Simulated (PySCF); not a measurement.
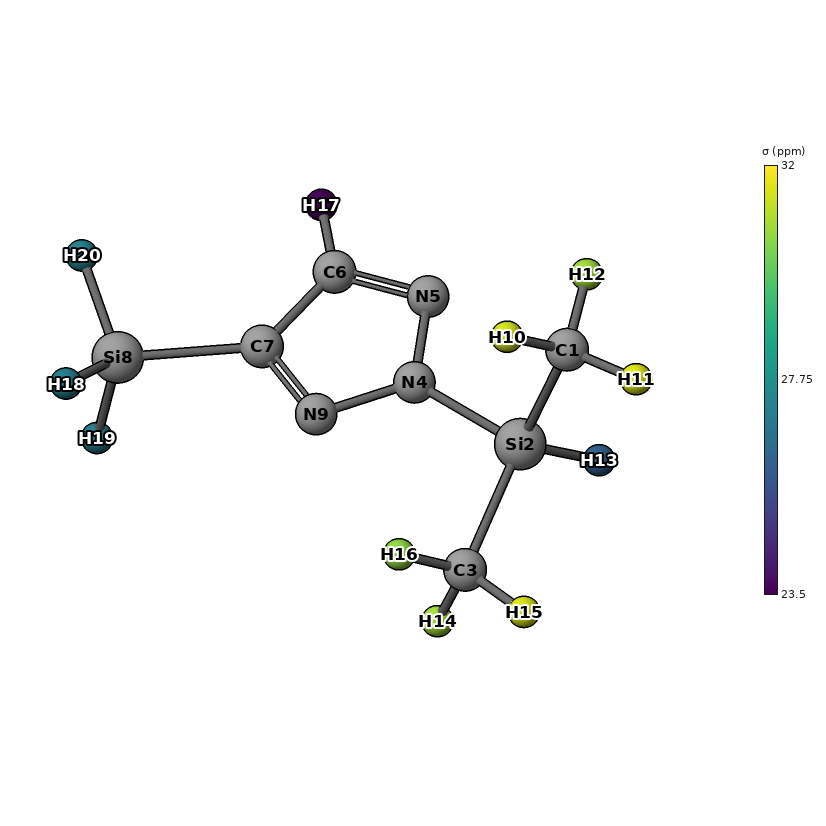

Atoms are coloured by their isotropic NMR shieldings (H only, the others grey). The computed structure is the end point of a GFN2-xTB optimisation. No frequency run is at hand to confirm it as a minimum. Level of theory: GIAO PBE0/pcSseg-1 NMR shielding, non-relativistic, gas phase (PySCF 2.14.0).

List the isotropic NMR shieldings of the H atoms.

```json
{"atom": "H10", "σ (ppm)": "31.41"}
{"atom": "H11", "σ (ppm)": "31.56"}
{"atom": "H12", "σ (ppm)": "30.80"}
{"atom": "H13", "σ (ppm)": "26.15"}
{"atom": "H14", "σ (ppm)": "30.80"}
{"atom": "H15", "σ (ppm)": "31.49"}
{"atom": "H16", "σ (ppm)": "30.57"}
{"atom": "H17", "σ (ppm)": "23.63"}
{"atom": "H18", "σ (ppm)": "27.11"}
{"atom": "H19", "σ (ppm)": "27.15"}
{"atom": "H20", "σ (ppm)": "27.22"}
```

The geometry is semi-empirical. Around Si such bond lengths and angles can be off by a tenth of an ångström or more and by several degrees, and values that hang on the shape move with them.

Time and hardware: the PBE0/pcSseg-1 NMR shielding run behind this (20 atoms in its input) took 2 min of wall time on one thread (processor not recorded).
